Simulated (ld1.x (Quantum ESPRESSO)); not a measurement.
# Sulfur: generating and testing a TM potential

Do these settings give a usable potential? It is generated, then checked for transferability, scattering, ghosts and hardness.

Program: ld1.x (Quantum ESPRESSO) 7.5. Reference atom: BP86, scalar-relativistic, spherical and spin-unpolarised. All values are calculated.

## 1. The design

Typed settings, in words:

```
element                        : sulfur (S, Z = 16)
type                           : norm-conserving Troullier–Martins (Kleinman–Bylander form)
frozen core                    : [He]
valence charge                 : 14
reference configuration        : 2s2 2p6 3s2 3p4
partial waves                  : 2s (bound): rc 0.60 bohr; 3d channel at -0.15 Ry: rc 0.50 bohr; 2p (bound): rc 0.45 bohr
occupied shells without a wave : 3p, 3s
local potential                : the p channel
core correction                : Bessel-smoothed model core inside 0.40 bohr
```

An earlier all-electron run gives the scale for the radii.

All-electron outer shells of the reference configuration (BP86, scalar-relativistic, ld1.x):

```tsv
shell	level (eV)	outermost node (bohr)	outermost maximum (bohr)
1s	-2407.31	–	0.06
2s	-211.91	0.13	0.39
2p	-156.70	–	0.33
3s	-17.36	0.60	1.40
3p	-7.10	0.58	1.61
```

## 2. Generation

Contents of S.in:

```
 &input
   title='S', zed=16., rel=1, dft='BP', iswitch=3,
   config='[Ne] 3s2 3p4 3d-2',
   nld=3, rlderiv=0.65, eminld=-18.0, emaxld=5.0, deld=0.04
 /
 &inputp
   pseudotype=2, tm=.true., lloc=1,
   nlcc=.true., new_core_ps=.true., rcore=0.40,
   file_pseudopw='S.UPF', file_wfcaegen='ae.wfc', file_wfcncgen='nc.wfc', file_beta='beta', file_chi='chi'
 /
3
2S  1  0   2.00   0.00  0.60  0.60  0.0
3D  3  2  -2.00  -0.15  0.50  0.50  0.0
2P  2  1   6.00   0.00  0.45  0.45  0.0
 &test
   configts(1)='2s2 2p6 3s2 3p4'
 /
```

Run with:

```
$ ld1.x < S.in > S.out
```

What the program wrote to S.out (without the banner and most projector matrices):

```text
     Program LD1 v.7.5
     --------------------------- All-electron run ----------------------------

     S
     scalar relativistic calculation

     atomic number is 16.00
     dft =BP   lsd =0 sic =0 latt =0  beta=0.20 tr2=1.0E-14
     Exchange-correlation= BP
                           (   1   1   1   1   0   0   0)
     mesh =1151 r(mesh) =  99.72449 a.u. xmin = -7.00 dx = 0.01250
     1 Ry =  13.60569312 eV, c = 137.03599908

     n l     nl                  e(Ry)          e(Ha)          e(eV)
     1 0     1S 1( 2.00)      -176.9341       -88.4670     -2407.3109
     2 0     2S 1( 2.00)       -15.5750        -7.7875      -211.9087
     2 1     2P 1( 6.00)       -11.5170        -5.7585      -156.6963
     3 0     3S 1( 2.00)        -1.2756        -0.6378       -17.3551
     3 1     3P 1( 4.00)        -0.5221        -0.2611        -7.1041

     final scf error:  4.2E-15 reached in  19 iterations

     Etot =    -798.524301 Ry,    -399.262150 Ha,  -10864.476586 eV

     Ekin =     801.550826 Ry,     400.775413 Ha,   10905.654561 eV
     Encl =   -1903.366274 Ry,    -951.683137 Ha,  -25896.617427 eV
     Eh   =     354.665860 Ry,     177.332930 Ha,    4825.474855 eV
     Exc  =     -51.374713 Ry,     -25.687356 Ha,    -698.988575 eV

     normalization and overlap integrals

     s(1S/1S) =  1.000000  <r> =   0.0969  <r2> =    0.0126  r(max) =   0.0633
     s(2S/2S) =  1.000000  <r> =   0.4790  <r2> =    0.2731  r(max) =   0.3877
     s(2P/2P) =  1.000000  <r> =   0.4425  <r2> =    0.2449  r(max) =   0.3254
     s(3S/3S) =  1.000000  <r> =   1.6939  <r2> =    3.3420  r(max) =   1.4048
     s(3P/3P) =  1.000000  <r> =   2.0690  <r2> =    5.1549  r(max) =   1.6119

     ------------------------ End of All-electron run ------------------------

     --------------------- Generating NC pseudopotential ---------------------

      Generating local pot.: lloc=1, matching radius rcloc =   0.4500

      Computing core charge for nlcc:

       r > 0.40 : true rho core
      Core charge pseudized with two Bessel functions
      Integrated core pseudo-charge :   6.10

      Wfc   2S  rcut= 0.593  Using Troullier-Martins method

      Wfc   3D  rcut= 0.498  Using Troullier-Martins method

     ------------------- End of pseudopotential generation -------------------

     [... the all-electron block is printed once more ...]


     Computing logarithmic derivative in   0.65128
     Computing logarithmic derivative in   0.65128
     Computing the partial wave expansion
     R is outside the sphere for l=    0 j= 0.00
       no projector for channel:   1
     R is outside the sphere for l=    2 j= 0.00

     ---------------------- Testing the pseudopotential ----------------------

     S
     scalar relativistic calculation

     atomic number is 16.00   valence charge is 14.00
     dft =BP   lsd =0 sic =0 latt =0  beta=0.20 tr2=1.0E-14
     mesh =1151 r(mesh) =  99.72449 xmin = -7.00 dx = 0.01250

     n l     nl             e AE (Ry)        e PS (Ry)    De AE-PS (Ry)
     1 0     2S   1( 2.00)      -15.57500      -15.57532        0.00031
     2 1     2P   1( 6.00)      -11.51696      -11.51767        0.00070
     2 0     3S   1( 2.00)       -1.27558       -1.28853        0.01295  !
     3 1     3P   1( 4.00)       -0.52214       -0.51842       -0.00372

     eps = 4.1E-15  iter = 22

     Etot =    -798.524301 Ry,    -399.262150 Ha,  -10864.476586 eV
     Etotps =  -309.766820 Ry,    -154.883410 Ha,   -4214.592288 eV

     Ekin =     238.359563 Ry,     119.179781 Ha,    3243.047066 eV
     Encl =    -749.034517 Ry,    -374.517258 Ha,  -10191.133770 eV
     Ehrt =     207.881539 Ry,     103.940770 Ha,    2828.372431 eV
     Ecxc =     -37.118278 Ry,     -18.559139 Ha,    -505.019898 eV
     (Ecc =      -4.694004 Ry,      -2.347002 Ha,     -63.865171 eV)
     Epseu=      30.144872 Ry,      15.072436 Ha,     410.141883 eV

     ---------------------- End of pseudopotential test ----------------------
```

Run time: 1.2 s. Hardware: 1 thread, shared host. This counts the later configuration tests of the new file too.

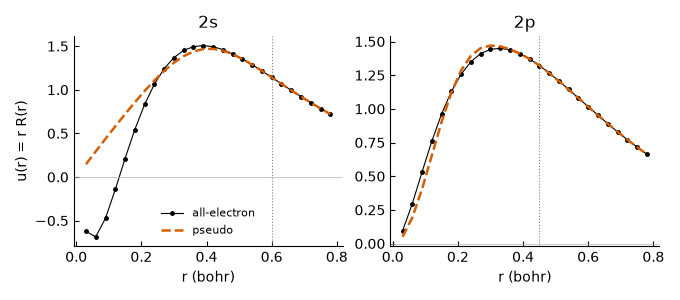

All-electron and pseudo partial waves (2s, 2p), with the matching radii dotted. The curves join 26 sampled radii.

## 3. Configuration tests

Contents of S.test.in:

```
 &input
   title='S', zed=16., rel=1, dft='BP', iswitch=2,
   config='[Ne] 3s2 3p4 3d-2'
 /
 &test
   file_pseudo='S.UPF', nconf=8,
   configts(1)='2s2 2p6 3s2 3p4',
   configts(2)='2s2 2p6 3s2 3p3',
   configts(3)='2s2 2p6 3s2 3p2',
   configts(4)='2s2 2p6 3s2 3p1',
   configts(5)='2s2 2p6 3s1 3p4',
   configts(6)='2s1 2p6 3s2 3p4',
   configts(7)='2s2 2p6 3s0 3p6',
   configts(8)='2s2 2p6 3s1 3p5'
 /
```

Run with:

```
$ ld1.x < S.test.in > S.test.out
```

S.test.out, the pseudopotential blocks:

```text
     ---------------------- Testing the pseudopotential ----------------------

     S
     scalar relativistic calculation

     atomic number is 16.00   valence charge is 14.00
     dft =BP   lsd =0 sic =0 latt =0  beta=0.20 tr2=1.0E-14
     mesh =1151 r(mesh) =  99.72449 xmin = -7.00 dx = 0.01250

     n l     nl             e AE (Ry)        e PS (Ry)    De AE-PS (Ry)
     1 0     2S   1( 2.00)      -15.57500      -15.57532        0.00031
     2 1     2P   1( 6.00)      -11.51696      -11.51767        0.00070
     2 0     3S   1( 2.00)       -1.27558       -1.28853        0.01295  !
     3 1     3P   1( 4.00)       -0.52214       -0.51842       -0.00372

     eps = 4.1E-15  iter = 22

     Etot =    -798.524301 Ry,    -399.262150 Ha,  -10864.476586 eV
     Etotps =  -309.766820 Ry,    -154.883410 Ha,   -4214.592288 eV

     Ekin =     238.359563 Ry,     119.179781 Ha,    3243.047062 eV
     Encl =    -749.034516 Ry,    -374.517258 Ha,  -10191.133766 eV
     Ehrt =     207.881539 Ry,     103.940770 Ha,    2828.372432 eV
     Ecxc =     -37.118278 Ry,     -18.559139 Ha,    -505.019897 eV
     (Ecc =      -4.694004 Ry,      -2.347002 Ha,     -63.865171 eV)
     Epseu=      30.144872 Ry,      15.072436 Ha,     410.141882 eV

     ---------------------- End of pseudopotential test ----------------------

     ---------------------- Testing the pseudopotential ----------------------

     S
     [...]
     n l     nl             e AE (Ry)        e PS (Ry)    De AE-PS (Ry)
     1 0     2S   1( 2.00)      -16.43709      -16.44882        0.01173  !
     2 1     2P   1( 6.00)      -12.38092      -12.39263        0.01170  !
     2 0     3S   1( 2.00)       -2.03780       -2.06857        0.03077  !
     3 1     3P   1( 3.00)       -1.24109       -1.25563        0.01455  !

     eps = 7.8E-15  iter = 22

     Etot =    -797.652548 Ry,    -398.826274 Ha,  -10852.615783 eV
     Etotps =  -308.889815 Ry,    -154.444907 Ha,   -4202.660025 eV
     dEtot_ae =       0.871753 Ry
     dEtot_ps =       0.877005 Ry,   Delta E=      -0.005252 Ry

     [...]
     ---------------------- End of pseudopotential test ----------------------

     ---------------------- Testing the pseudopotential ----------------------

     S
     [...]
     n l     nl             e AE (Ry)        e PS (Ry)    De AE-PS (Ry)
     1 0     2S   1( 2.00)      -17.46486      -17.48208        0.01722  !
     2 1     2P   1( 6.00)      -13.41230      -13.42868        0.01638  !
     2 0     3S   1( 2.00)       -2.90326       -2.95524        0.05198  !
     3 1     3P   1( 2.00)       -2.06350       -2.09918        0.03569  !

     eps = 5.7E-15  iter = 19

     Etot =    -796.007961 Ry,    -398.003981 Ha,  -10830.240043 eV
     Etotps =  -307.220335 Ry,    -153.610168 Ha,   -4179.945606 eV
     dEtot_ae =       2.516339 Ry
     dEtot_ps =       2.546484 Ry,   Delta E=      -0.030145 Ry

     [...]
     ---------------------- End of pseudopotential test ----------------------

     ---------------------- Testing the pseudopotential ----------------------

     S
     [...]
     n l     nl             e AE (Ry)        e PS (Ry)    De AE-PS (Ry)
     1 0     2S   1( 2.00)      -18.63736      -18.65402        0.01666  !
     2 1     2P   1( 6.00)      -14.59044      -14.60497        0.01453  !
     2 0     3S   1( 2.00)       -3.84927       -3.92875        0.07947  !
     3 1     3P   1( 1.00)       -2.96859       -3.03099        0.06240  !

     eps = 3.6E-15  iter = 15

     Etot =    -793.498243 Ry,    -396.749122 Ha,  -10796.093591 eV
     Etotps =  -304.662100 Ry,    -152.331050 Ha,   -4145.139044 eV
     dEtot_ae =       5.026057 Ry
     dEtot_ps =       5.104719 Ry,   Delta E=      -0.078662 Ry

     [...]
     ---------------------- End of pseudopotential test ----------------------

     ---------------------- Testing the pseudopotential ----------------------

     S
     [...]
     n l     nl             e AE (Ry)        e PS (Ry)    De AE-PS (Ry)
     1 0     2S   1( 2.00)      -16.53934      -16.55658        0.01724  !
     2 1     2P   1( 6.00)      -12.48193      -12.50146        0.01953  !
     2 0     3S   1( 1.00)       -2.08668       -2.11955        0.03287  !
     3 1     3P   1( 4.00)       -1.28340       -1.29784        0.01444  !

     eps = 2.2E-15  iter = 18

     Etot =    -796.852528 Ry,    -398.426264 Ha,  -10841.730967 eV
     Etotps =  -308.072438 Ry,    -154.036219 Ha,   -4191.539058 eV
     dEtot_ae =       1.671772 Ry
     dEtot_ps =       1.694381 Ry,   Delta E=      -0.022609 Ry

     [...]
     ---------------------- End of pseudopotential test ----------------------

     ---------------------- Testing the pseudopotential ----------------------

     S
     [...]
     n l     nl             e AE (Ry)        e PS (Ry)    De AE-PS (Ry)
     1 0     2S   1( 1.00)      -17.91480      -17.95883        0.04403  !
     2 1     2P   1( 6.00)      -13.95193      -13.99855        0.04662  !
     2 0     3S   1( 2.00)       -2.26470       -2.29336        0.02866  !
     3 1     3P   1( 4.00)       -1.41402       -1.41825        0.00422

     eps = 4.1E-15  iter = 22

     Etot =    -781.801539 Ry,    -390.900770 Ha,  -10636.951826 eV
     Etotps =  -293.019088 Ry,    -146.509544 Ha,   -3986.727795 eV
     dEtot_ae =      16.722761 Ry
     dEtot_ps =      16.747731 Ry,   Delta E=      -0.024970 Ry

     [...]
     ---------------------- End of pseudopotential test ----------------------

     ---------------------- Testing the pseudopotential ----------------------

     S
     [...]
     n l     nl             e AE (Ry)        e PS (Ry)    De AE-PS (Ry)
     1 0     2S   1( 2.00)      -15.78079      -15.78933        0.00854  !
     2 1     2P   1( 6.00)      -11.72050      -11.73377        0.01328  !
     2 0     3S   1( 0.00)       -1.37185       -1.38786        0.01601  !
     3 1     3P   1( 6.00)       -0.60050       -0.59606       -0.00444

     eps = 7.8E-15  iter = 34

     Etot =    -796.998953 Ry,    -398.499477 Ha,  -10843.723180 eV
     Etotps =  -308.204232 Ry,    -154.102116 Ha,   -4193.332203 eV
     dEtot_ae =       1.525347 Ry
     dEtot_ps =       1.562587 Ry,   Delta E=      -0.037240 Ry

     [...]
     ---------------------- End of pseudopotential test ----------------------

     ---------------------- Testing the pseudopotential ----------------------

     S
     [...]
     n l     nl             e AE (Ry)        e PS (Ry)    De AE-PS (Ry)
     1 0     2S   1( 2.00)      -15.68068      -15.68504        0.00436
     2 1     2P   1( 6.00)      -11.62157      -11.62844        0.00687  !
     2 0     3S   1( 1.00)       -1.32554       -1.33999        0.01445  !
     3 1     3P   1( 5.00)       -0.56270       -0.55852       -0.00418

     eps = 9.8E-15  iter = 23

     Etot =    -797.766100 Ry,    -398.883050 Ha,  -10854.160736 eV
     Etotps =  -308.990937 Ry,    -154.495469 Ha,   -4204.035873 eV
     dEtot_ae =       0.758201 Ry
     dEtot_ps =       0.775882 Ry,   Delta E=      -0.017681 Ry

     [...]
     ---------------------- End of pseudopotential test ----------------------
```

Energies count from the reference configuration 2s2 2p6 3s2 3p4; the error is all-electron less pseudo.

| valence configuration | charge | ΔE all-electron (eV) | error AE − PS (meV) |
| --- | --- | --- | --- |
| 2s2 2p6 3s2 3p3 | +1 | 11.861 | -71 |
| 2s2 2p6 3s2 3p2 | +2 | 34.237 | -410 |
| 2s2 2p6 3s2 3p1 | +3 | 68.383 | -1070 |
| 2s2 2p6 3s1 3p4 | +1 | 22.746 | -308 |
| 2s1 2p6 3s2 3p4 | +1 | 227.525 | -340 |
| 2s2 2p6 3s0 3p6 | 0 | 20.753 | -507 |
| 2s2 2p6 3s1 3p5 | 0 | 10.316 | -241 |

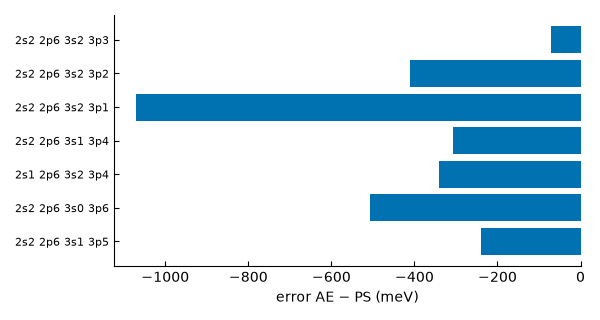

Error of the potential in each test configuration.

## 4. Does it scatter like the atom?

Taken from the files of the generation run. The phase is arctan(r·u′/u) with u = r·R, unwrapped, with energies in Ry. A pole is an energy at which the radial function vanishes at the test radius. The pseudo phase is shifted by a multiple of π to meet the all-electron one at the reference energy. Levels narrower than the energy grid can be missing from the poles. The last column is the largest difference on the grid between −1 and +1 Ry.

| channel | radius (bohr) | reference (Ry) | poles AE | poles PS | window around the reference with phases within 0.05 rad (Ry) | largest difference near zero (rad) |
| --- | --- | --- | --- | --- | --- | --- |
| s | 0.65 | -15.57 | -5.36 | -5.48 | the whole range | 0.006 |
| p | 0.65 | -11.52 | -4.45 | -4.41 | the whole range | 0.003 |
| d | 0.65 | -0.15 | none | none | the whole range | 0.000 |

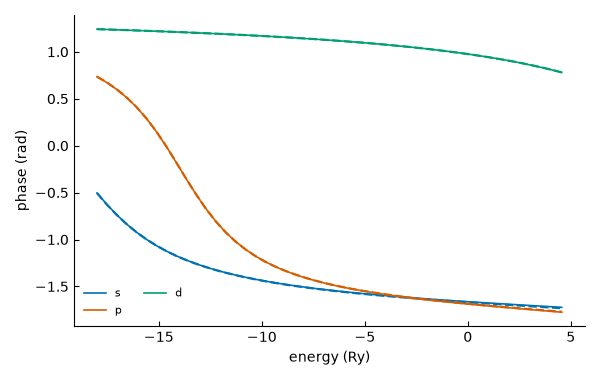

All-electron (solid) and pseudo (dashed) phases against energy.

## 5. Plane-wave convergence, by spherical Bessel functions

A separate test, outside the generator: the pseudo-atom's Hamiltonian at the reference potential is diagonalised in spherical Bessel functions j_l(qr) that vanish at 20 bohr, with q² up to the cutoff.

Even at 400 Ry an occupied level stays 123 mRy from its reference, so no cutoffs are read. The ghost test is not conclusive.

## 6. Results

| quantity | value |
| --- | --- |
| cutoffs | not determined |
| bound ghosts | not determined |
| largest miss of a reference level | 176 meV (3s) |
| largest test error (AE − PS) | -1070 meV, for 2s2 2p6 3s2 3p1 |
| largest phase difference near zero energy, channels read | 0.006 rad |

Already in the reference configuration the 3s level is off by 176 meV; it has no partial wave or projector of its own. The worst unpolarised test, 2s2 2p6 3s2 3p1, is off by 1070 meV on 68.4 eV; by total energies transferability rates as poor. That test lies far up in energy; among those under 40 eV, nearer to bonding, the largest error is 507 meV. Even at 400 Ry an occupied level stays 123 mRy from its reference, so no cutoffs are read. Ghosts could not be judged. Near zero energy the phases of the channels with partial waves agree within 0.006 rad. These are tests on the free atom; a crystal test is still owed.
